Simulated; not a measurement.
# Gate voltage at the highest density: 2H-WSSe bilayer, 2H (AA')

A layer charged from two gates alike needs a voltage that grows with the carrier density; the slope is e over the total capacitance.

Set-up. Plane waves with PAW datasets (the program's set soft_2), PBE-D3(BJ); isolated slab, charged sheets 5 Å from the outer atoms behind model barriers, atoms held, Fermi-Dirac smearing of 0.05 eV. The voltage is that of the gates (their mean) against the layer's Fermi level, from the uncharged case, which has a gap of 1.01 eV.

| run | added electrons (10¹³ per cm²) | gate voltage (V) |
| --- | --- | --- |
| run 1 | −1.00 | −0.80 |
| run 2 | −2.00 | −1.22 |
| run 3 | −4.00 | −2.01 |
| run 4 | −7.00 | −3.18 |
| run 5 | −11.00 | ? |

**Question.** What value belongs in the row marked “?”, and how far can the other rows tell?

A least-squares line through the 4 rows shown has slope 0.3955 and intercept −0.4182; no row lies more than 0.01 V off it. The capacitance is 1.602/0.3955 = 4.05 µF/cm², against 3.54 µF/cm² for plates 5 Å apart in vacuum on both sides; it is the larger, as where the added charge has its centre outside the outer atoms (not examined here). The intercept is mostly the shift of the Fermi level from inside the gap to the band edge. At −11.00 it gives 0.3955 × (−11.00) + (−0.4182) = −4.77 V, beyond the rows fitted. Rounding and scatter of the rows alone allow about ±0.034 V there.

The run itself gives −4.74 V: a miss of +0.03 V, or 0.6 % of the value. The capacitance rises a little towards the highest density.

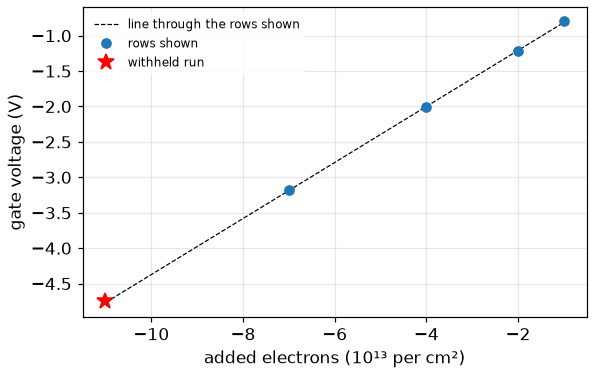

The fit and the withheld run.

**Limits.** The gates are model sheets, not atoms, and low densities sample few k-points. Spin-orbit coupling is left out, which changes the bands of elements this heavy.

Measured cost of this study's runs, whether or not they are used above (PBE-D3(BJ), WSeS, 6 atoms, cutoff 420 eV), all on 4 threads of Arm Neoverse V2, shared host:

| run | charge | k-mesh | wall time |
| --- | --- | --- | --- |
| cell relaxation | 0 | 12×12×1 | 82 s |
| SCF, bands and DOS | 0 | 36×36×1 | 1.9 min |
| SCF | +0.00897 | 36×36×1 | 2.1 min |
| SCF | +0.01794 | 36×36×1 | 1.9 min |
| SCF | +0.035878 | 36×36×1 | 1.9 min |
| SCF | +0.062788 | 36×36×1 | 2 min |
| SCF | +0.098666 | 36×36×1 | 1.8 min |
| SCF, bands and DOS | -0.01794 | 36×36×1 | 1.9 min |
| SCF, bands and DOS | -0.053818 | 36×36×1 | 1.8 min |
| relaxation of atoms | -0.053818 | 18×18×1 | 57 s |
| relaxation of atoms | -0.01794 | 18×18×1 | 65 s |
